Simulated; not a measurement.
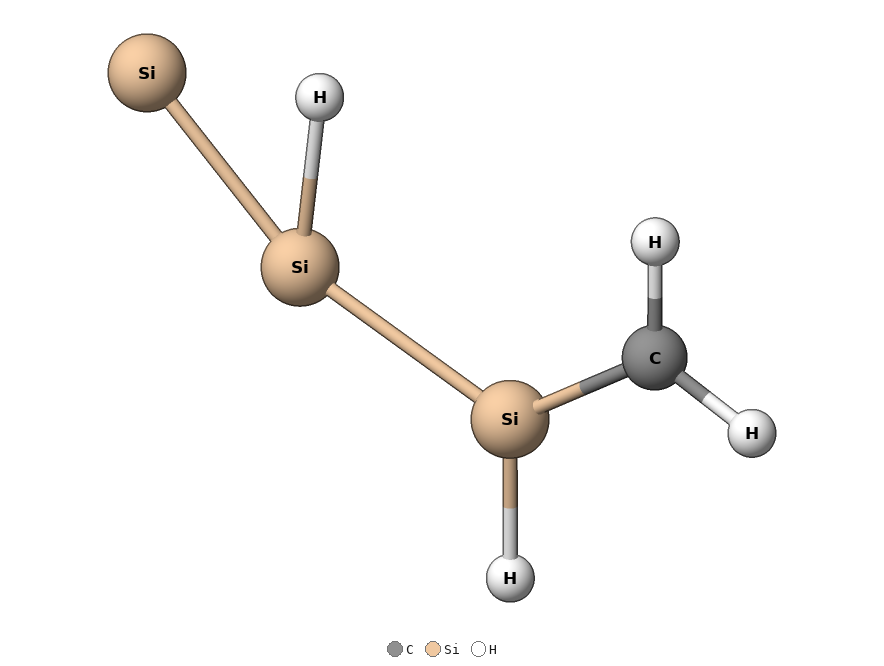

The geometry was computed by an optimisation with PBE0-D4/def2-TZVP. No frequency run is at hand to confirm it as a minimum. Properties computed with RKS PBE0-D4/def2-TZVPP.

Question: Estimate the HOMO–LUMO gap.

Answer: 3.45 eV.

Question: Estimate the HOMO energy (Kohn–Sham orbital).

Answer: −5.97 eV.

Question: Estimate the dispersion correction.

Answer: −20.1 kJ/mol.

Run time: a run of the PBE0-D4/def2-TZVPP calculation behind this (8 atoms in its input) needed 6.5 s (wall time) on 2 threads of Intel Xeon Platinum 8259CL. The host was shared with other jobs. The program was a development build.
